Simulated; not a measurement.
# Which band structure is which?

ZrS₂ and ZrSe₂ in single layers of one structure, both calculated with the PBE functional. They differ in one element alone, S and Se, which stand in one column of the periodic table. Each panel has its zero at its own valence-band top.

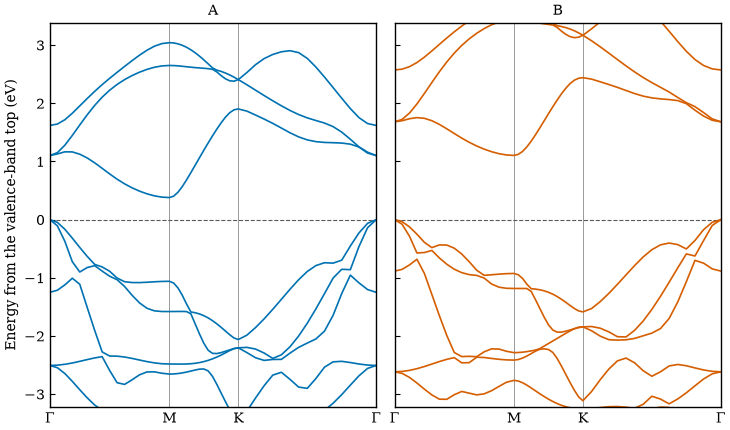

**Which panel shows which compound? The gap falls down the column in these runs.**

A is ZrSe₂ and B is ZrS₂.

| compound | a (Å) | gap on the path (eV) | kind | valence top | conduction bottom |
| --- | --- | --- | --- | --- | --- |
| ZrS₂ | 3.65 | 1.10 | indirect | Γ | M |
| ZrSe₂ | 3.75 | 0.38 | indirect | Γ | M |

Both gaps are indirect on this path. Spin–orbit coupling is left out, which matters most for the heaviest of them.

Measured cost of the runs behind these results (SCF, bands and DOS, PBE-D3(BJ), 3 atoms, cutoff 420 eV), on shared hosts:

| formula | k-mesh | hardware | wall time |
| --- | --- | --- | --- |
| ZrS2 | 18×18×1 | 2 threads of Arm Neoverse V1 | 14 s |
| ZrSe2 | 12×12×1 | 2 threads of Arm Neoverse V2 | 10 s |
